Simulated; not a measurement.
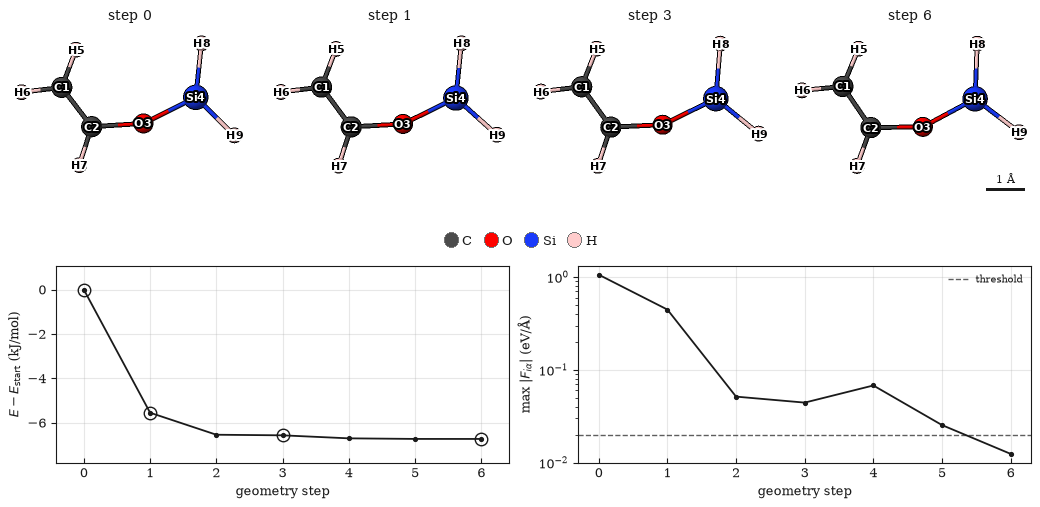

Frames of a relaxation of C$_{2}$H$_{5}$OSi (charge +1), marked on the history of the run. Style: ball-and-stick. Shown face on.

The run prepares the start of a later molecular dynamics calculation, from a guessed geometry.

Method: UKS PBE0-D4/def2-SVP. Settings: collinear spin; force threshold 0.02 eV/Å; at most 40 steps.

### What happens along the run?

After 6 geometry steps the energy has fallen by 6.73 kJ/mol. The largest force component goes from 1.1 to 0.012 eV/Å. The largest move after the best rigid fit is that of H9, 0.15 Å. By element the largest moves are H 0.15 Å, O 0.09 Å, Si 0.04 Å, C 0.04 Å. Some distances before and after: Si4–H9 1.445 → 1.471 Å, Si4–H8 1.452 → 1.476 Å, O3–Si4 1.556 → 1.578 Å, C1–H5 1.077 → 1.093 Å. Among the angles between lasting bonds that change: O3–Si4–H9 108.6° → 114.3°, C2–O3–Si4 156.9° → 152.5°, H8–Si4–H9 128.6° → 125.1°. From step 0 to 1: H9 moves most (0.07 Å), energy −5.55 kJ/mol. From step 1 to 3: H9 moves most (0.06 Å), energy −1.02 kJ/mol. From step 3 to 6: H8 moves most (0.08 Å), energy −0.16 kJ/mol.

The PBE0-D4/def2-SVP relaxation behind this (9 atoms in its input) took 34 s of wall time on 2 threads of Arm Neoverse N1, with a peak memory of 0.21 GiB. Launch command: `dft run input.yaml --threads 2 --pin off --max-ram 3072MiB --backend cpu --events-out ev --progress --plain --runs-dir out`. The host was shared, and the program was a development build.
